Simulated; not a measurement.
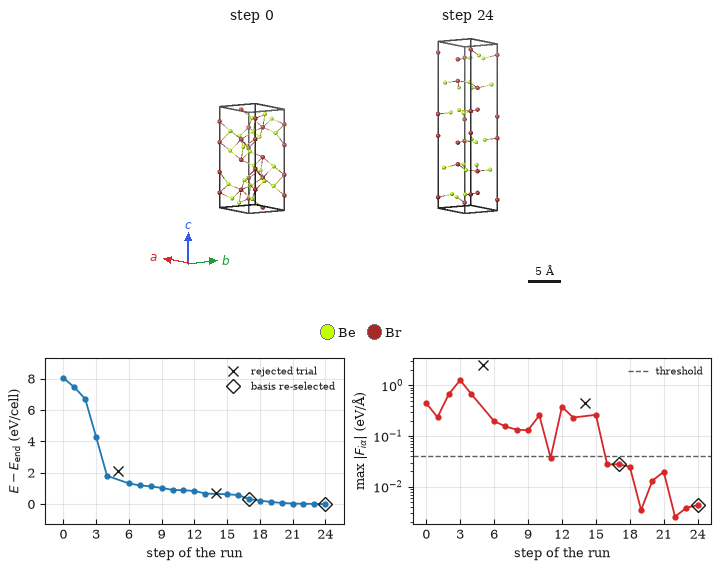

First and last geometry of a relaxation of solid Be$_{3}$Br$_{2}$ (built on the corundum_167 type) (coarse preliminary run), with the history of the run. Style: ball-and-stick. Shown: the conventional cell (3 times the calculation's cell), from a free direction. Lengths and directions refer to the drawn axes.

Case: anti-corundum type (R-3c, No. 167).

All numbers below come from DFT PBE, scalar-relativistic, plane waves, PAW.

Input
```yaml
crystal:
  lattice:
    - [2.9812713038, 1.7212377897, 5.4263614722]
    - [-2.9812713038, 1.7212377897, 5.4263614722]
    - [0.0, -3.4424755796, 5.4263614722]
  atoms:
    - { symbol: Be, position: [0.05625, 0.44375, 0.75] }
    - { symbol: Be, position: [0.75, 0.05625, 0.44375] }
    - { symbol: Be, position: [0.44375, 0.75, 0.05625] }
    - { symbol: Be, position: [0.94375, 0.55625, 0.25] }
    - { symbol: Be, position: [0.25, 0.94375, 0.55625] }
    - { symbol: Be, position: [0.55625, 0.25, 0.94375] }
    - { symbol: Br, position: [0.85218, 0.85218, 0.85218] }
    - { symbol: Br, position: [0.64782, 0.64782, 0.64782] }
    - { symbol: Br, position: [0.14782, 0.14782, 0.14782] }
    - { symbol: Br, position: [0.35218, 0.35218, 0.35218] }
basis:
  ecutwfc: 420
kpoints:
  mp_grid: { grid: [6, 6, 6] }
hamiltonian:
  xc: pbe
scf:
  occupations: { method: gaussian, width: 0.1 }
  lower_state_search: "off"
output:
  forces: true
  stress: true
  eigenvalues: true
relax:
  adjacent_minimum: "off"
  f_tol: 0.04
  max_steps: 70
  cell: { stress_tol: 0.4 }
```

Launched with:
```bash
dft run input.yaml --threads 1 --pin off --max-ram 2560MiB --backend cpu --events-out ev --progress --plain --runs-dir out
```

Read the history and describe the run.

It converged. The largest moves relative to the cell, 2.22 Å, are those of Br7, Br8, Br9 and Br10. Br10 goes along +c. By element the largest moves are Br 2.22 Å, Be 0.48 Å. The drawn cell changes as follows: a = b 5.963 → 5.443 Å (−8.7 %), c 16.279 → 26.853 Å (+65.0 %); the volume changes by +37.5 %. Some distances before and after: Br7–Br8 3.327 → 9.930 Å, Be1–Br7 2.470 → 5.105 Å, Br7–Br8 (another image) 4.032 → 3.292 Å, Be1–Br10 2.324 → 2.250 Å. Near contacts open: Be1–Br7 (2.47 → 5.11 Å), Be1–Br8 (2.47 → 5.11 Å), Be2–Br7 (2.47 → 5.11 Å), Be2–Br8 (2.47 → 5.11 Å). Bond angles that change, for instance: Br9–Be3–Br10 120.4° → 94.0°, Be1–Br10–Be2 101.2° → 115.4°. The space group stays R-3c (No. 167). After 20 accepted moves (24 points after the start) the energy has fallen by 8.051 eV per cell of the calculation. The largest force component goes from 0.44 to 0.0043 eV/Å. Pressure: 6.95 GPa at the start and 0.09 GPa at the end. The line search rejected the trial steps at points 5, 14 of the run, counted from 0. At 2 points the geometry stayed and the basis and grid were re-selected for the new cell (energy shift of 0.264 eV per cell of the calculation at most each time).

```json
{"step": "0", "E − E(0), meV/atom": "0.00", "largest force component, eV/Å": "0.4448", "pressure, GPa": "6.95", "volume, Å³/atom": "16.707", "note": ""}
{"step": "1", "E − E(0), meV/atom": "-58.97", "largest force component, eV/Å": "0.2358", "pressure, GPa": "3.18", "volume, Å³/atom": "18.273", "note": ""}
{"step": "2", "E − E(0), meV/atom": "-133.52", "largest force component, eV/Å": "0.6771", "pressure, GPa": "0.72", "volume, Å³/atom": "19.660", "note": ""}
{"step": "3", "E − E(0), meV/atom": "-375.77", "largest force component, eV/Å": "1.2693", "pressure, GPa": "-1.45", "volume, Å³/atom": "20.114", "note": ""}
{"step": "4", "E − E(0), meV/atom": "-624.20", "largest force component, eV/Å": "0.6704", "pressure, GPa": "-2.00", "volume, Å³/atom": "20.090", "note": ""}
{"step": "5", "E − E(0), meV/atom": "-596.78", "largest force component, eV/Å": "2.4947", "pressure, GPa": "4.32", "volume, Å³/atom": "18.808", "note": "rejected"}
{"step": "6", "E − E(0), meV/atom": "-672.83", "largest force component, eV/Å": "0.1969", "pressure, GPa": "-0.63", "volume, Å³/atom": "19.666", "note": ""}
{"step": "7", "E − E(0), meV/atom": "-685.31", "largest force component, eV/Å": "0.1547", "pressure, GPa": "0.50", "volume, Å³/atom": "19.404", "note": ""}
{"step": "8", "E − E(0), meV/atom": "-692.05", "largest force component, eV/Å": "0.1334", "pressure, GPa": "-0.05", "volume, Å³/atom": "19.837", "note": ""}
{"step": "9", "E − E(0), meV/atom": "-701.39", "largest force component, eV/Å": "0.1303", "pressure, GPa": "-0.33", "volume, Å³/atom": "19.951", "note": ""}
{"step": "10", "E − E(0), meV/atom": "-714.13", "largest force component, eV/Å": "0.2558", "pressure, GPa": "0.25", "volume, Å³/atom": "19.813", "note": ""}
{"step": "11", "E − E(0), meV/atom": "-716.81", "largest force component, eV/Å": "0.0372", "pressure, GPa": "0.32", "volume, Å³/atom": "20.176", "note": ""}
{"step": "12", "E − E(0), meV/atom": "-720.72", "largest force component, eV/Å": "0.3763", "pressure, GPa": "1.12", "volume, Å³/atom": "19.753", "note": ""}
{"step": "13", "E − E(0), meV/atom": "-737.42", "largest force component, eV/Å": "0.2324", "pressure, GPa": "-0.64", "volume, Å³/atom": "20.213", "note": ""}
{"step": "14", "E − E(0), meV/atom": "-734.12", "largest force component, eV/Å": "0.4452", "pressure, GPa": "-0.09", "volume, Å³/atom": "19.784", "note": "rejected"}
{"step": "15", "E − E(0), meV/atom": "-742.21", "largest force component, eV/Å": "0.2625", "pressure, GPa": "0.52", "volume, Å³/atom": "19.806", "note": ""}
{"step": "16", "E − E(0), meV/atom": "-746.65", "largest force component, eV/Å": "0.0274", "pressure, GPa": "-0.01", "volume, Å³/atom": "20.010", "note": ""}
{"step": "17", "E − E(0), meV/atom": "-773.07", "largest force component, eV/Å": "0.0278", "pressure, GPa": "1.16", "volume, Å³/atom": "20.010", "note": "same geometry, new basis"}
{"step": "18", "E − E(0), meV/atom": "-782.26", "largest force component, eV/Å": "0.0247", "pressure, GPa": "0.89", "volume, Å³/atom": "20.426", "note": ""}
{"step": "19", "E − E(0), meV/atom": "-791.22", "largest force component, eV/Å": "0.0035", "pressure, GPa": "0.69", "volume, Å³/atom": "20.945", "note": ""}
{"step": "20", "E − E(0), meV/atom": "-797.25", "largest force component, eV/Å": "0.0132", "pressure, GPa": "0.48", "volume, Å³/atom": "21.500", "note": ""}
{"step": "21", "E − E(0), meV/atom": "-801.05", "largest force component, eV/Å": "0.0196", "pressure, GPa": "0.25", "volume, Å³/atom": "22.085", "note": ""}
{"step": "22", "E − E(0), meV/atom": "-802.93", "largest force component, eV/Å": "0.0025", "pressure, GPa": "0.09", "volume, Å³/atom": "22.642", "note": ""}
{"step": "23", "E − E(0), meV/atom": "-803.18", "largest force component, eV/Å": "0.0038", "pressure, GPa": "0.00", "volume, Å³/atom": "22.970", "note": ""}
{"step": "24", "E − E(0), meV/atom": "-805.09", "largest force component, eV/Å": "0.0043", "pressure, GPa": "0.09", "volume, Å³/atom": "22.970", "note": "same geometry, new basis"}
```

Timing: the PBE cell relaxation behind this (10 atoms in its input) needed 3.2 min of wall time on one thread of Intel Xeon 6975P-C (Granite Rapids), with a peak memory of 0.68 GiB. The host was shared, and the program was a development build.
